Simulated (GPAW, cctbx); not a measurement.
# Structure factors of MgO by PBE, LDA, revPBE and r²SCAN

MgO (space group Fm3̄m, No. 225); a = 4.251 Å. The same cell was run with PBE, LDA, revPBE and r²SCAN in GPAW, and the bars show how far three structure factors of the conventional cell lie from those by PBE. The cell and the atoms were relaxed with PBE first. Core electrons are frozen as in free atoms, for r²SCAN as in those by PBE.

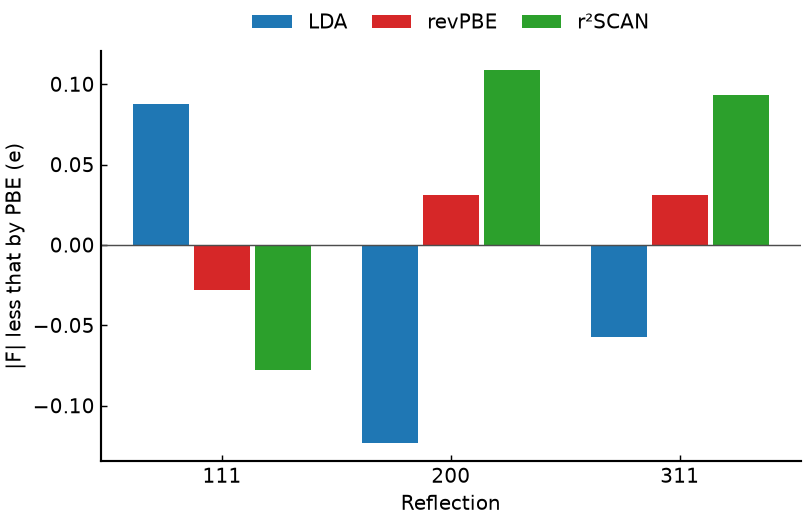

| functional | F(111) (e) | F(200) (e) | F(311) (e) |
| --- | --- | --- | --- |
| PBE | 11.185 | 54.091 | 12.961 |
| LDA | 11.273 | 53.968 | 12.904 |
| revPBE | 11.157 | 54.122 | 12.992 |
| r²SCAN | 11.107 | 54.200 | 13.054 |

The largest difference is −0.123 e, by LDA on 200. For comparison, bonding itself changes |F| of 200 by 1.065 e with PBE, so the choice of functional is a small correction to it.

Unless a measurement is named, the values are calculated.

Run times and hardware (MgO), on shared hosts:

| program | run | level | atoms | k-mesh | cutoff | hardware | runs | wall time |
| --- | --- | --- | --- | --- | --- | --- | --- | --- |
| GPAW | SCF and density | PBE | 2 | 8×8×8 | 550 eV | 4 MPI ranks of Arm Neoverse V2 | 1 | 4.2 s |
| cctbx | structure factors | – | – | – | – | 1 thread of Arm Neoverse V2 | 3 | 0.17 to 0.19 s each |
| GPAW | SCF and density | LDA | 2 | 8×8×8 | 550 eV | 4 MPI ranks of Arm Neoverse V2 | 1 | 3.9 s |
| GPAW | SCF and density | revPBE | 2 | 8×8×8 | 550 eV | 4 MPI ranks of Arm Neoverse V2 | 1 | 4.2 s |
| GPAW | SCF and density | r2SCAN | 2 | 8×8×8 | 550 eV | 4 MPI ranks of Arm Neoverse V2 | 1 | 6.4 s |

Each time is that of one step. Some steps read the files of earlier runs, which need not all be listed here.
